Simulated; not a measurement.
The crystal is SnSSe/SnSSe (1T multilayer).

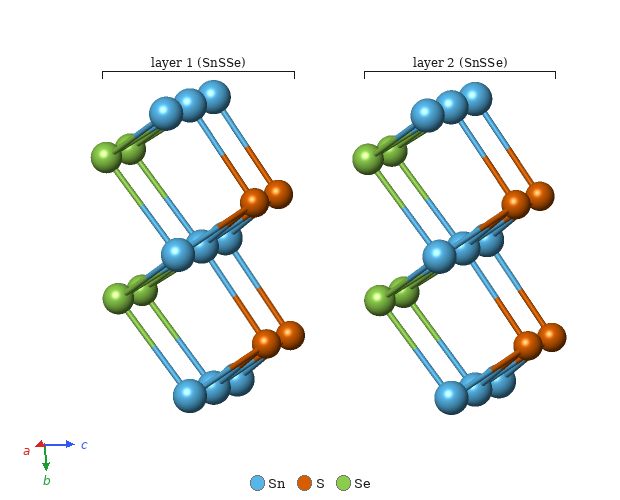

The structure (tin blue, sulfur orange, selenium green). 2×2×1 cells are drawn. Some periodic images of atoms are drawn too.

The cell holds 6 atoms: 2 Sn, 2 S and 2 Se. Its edges and angles: a = 3.754 Å, b = 3.754 Å, c = 41.200 Å, α = 90.0°, β = 90.0°, γ = 120.0°. Regions: layer 1 (SnSSe), 3 atoms (1 Sn, 1 S and 1 Se); layer 2 (SnSSe), 3 atoms (1 Sn, 1 S and 1 Se). Vacuum lies along c.

```xyz
6
Lattice="3.7538 0.0000 0.0000 -1.8769 3.2509 0.0000 0.0000 0.0000 41.2000" Properties=species:S:1:pos:R:3
Sn    0.0000    0.0000   17.7262
S     0.0000    2.1673   19.1861
Se    1.8769    1.0836   16.1110
Sn    0.0000    0.0000   23.6289
S     0.0000    2.1673   25.0890
Se    1.8769    1.0836   22.0155
```

The structure was relaxed with PBE-D3(BJ). At the settings of the band run the largest force is still 0.10 eV/Å. The runs that relaxed it are not among those shown.

Gaps computed with an electronic-structure code without a self-energy: PBE 0.81 eV and PBE+SOC 0.68 eV.

Question: Estimate the G0W0@PBE gap with 6×6×1 mesh, 598 empty bands, screening to 65 eV, PAW set soft_1 files.

About 1.63 eV: on its mesh the run moves the gap from 0.81 eV by +0.82 eV. Spin-orbit coupling is not in that value; its −0.13 eV at the PBE level would bring it to about 1.50 eV. Bands and cutoff are finite, so the gap is not at the basis limit. The miss can reach some tenths of an eV and take either sign; the mesh is an error of its own. The mesh in the plane is coarse for a sheet; gap and any exciton binding can still move on denser ones. The many-body steps are scalar-relativistic: spin-orbit coupling is not in them.

Wall times of the underlying runs (SnSeS, 6 atoms, k-mesh 6×6×1, cutoff 420 eV), all on 4 threads of Arm Neoverse V1, shared host:

| run | level | empty bands | screening cutoff | frequencies | wall time |
| --- | --- | --- | --- | --- | --- |
| SCF and bands | PBE | – | – | – | 17 s |
| G0W0 | PBE | 598 | 65 eV | contour deformation | 19 min |
| SCF and bands | PBE, spin-orbit | – | – | – | 62 s |

[Paths, hosts, dates, memory and timing lines, banners, echoed tables and standing remarks are left out of the program output.]

[Logs are printed without paths, hosts, clocks, repeated set-up lines and the standing remarks that a program may print on its own settings, such as how far it seeks lower states.]

[Runs of the session that timed out or met a known fault of the program may be left out.]

[Cells called generated may have been cut or substituted from an entry of the Crystallography Open Database or the Materials Project.]

[Hosts, paths, dates, database ids (printed as entryN), source tags and the programs' standing remarks are cut or masked in the printed files.]
